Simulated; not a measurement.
# Infrared lines of KYSe₂

KYSe₂ (space group P4̄m2, No. 115), with a = 4.375 Å and c = 7.556 Å. The modes were computed with LDA by linear response on a 2 × 2 × 2 mesh of wavevectors (a plane-wave cutoff of 420 eV and 8 × 8 × 6 k-points), at the computed lattice constants. Each line is drawn with a width of 12 cm⁻¹, chosen for the plot; the lines are those of transverse modes, and the longitudinal ones of polar modes lie higher.

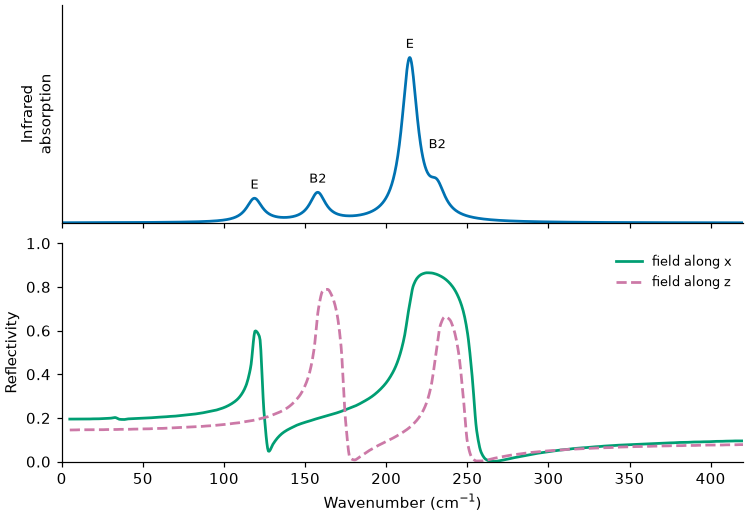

**At which wavenumber is the strongest infrared line?** 214.5 cm⁻¹.

**How many lines does the infrared spectrum show, counting those above 3 % of the strongest?** Four, although there are 9 optical modes at the zone centre.

| frequency (cm⁻¹) | modes | symmetry | infrared (strongest = 100) |
| --- | --- | --- | --- |
| 35.2 | 2 | E | 0.1 |
| 118.8 | 2 | E | 14 |
| 157.8 | 1 | B2 | 17 |
| 160.6 | 1 | A1 | 0 |
| 214.5 | 2 | E | 100 |
| 231.4 | 1 | B2 | 16 |

With the field along x more than 80 % of the light is reflected from about 215 to 240 cm⁻¹: the reststrahlen band. The reflectivity treats each mode as an oscillator whose damping is assumed to be 2 % of its frequency. Away from the zone centre this structure has imaginary frequencies with LDA, so it isn't stable at this level.

This is a hypothetical crystal: its structure was drawn up for calculations, not measured.

The run (DFPT phonons, LDA, KYSe2, 4 atoms, k-mesh 8×8×6, cutoff 420 eV, q-mesh 2×2×2) took 12 min on 4 threads of Arm Neoverse V1, shared host.
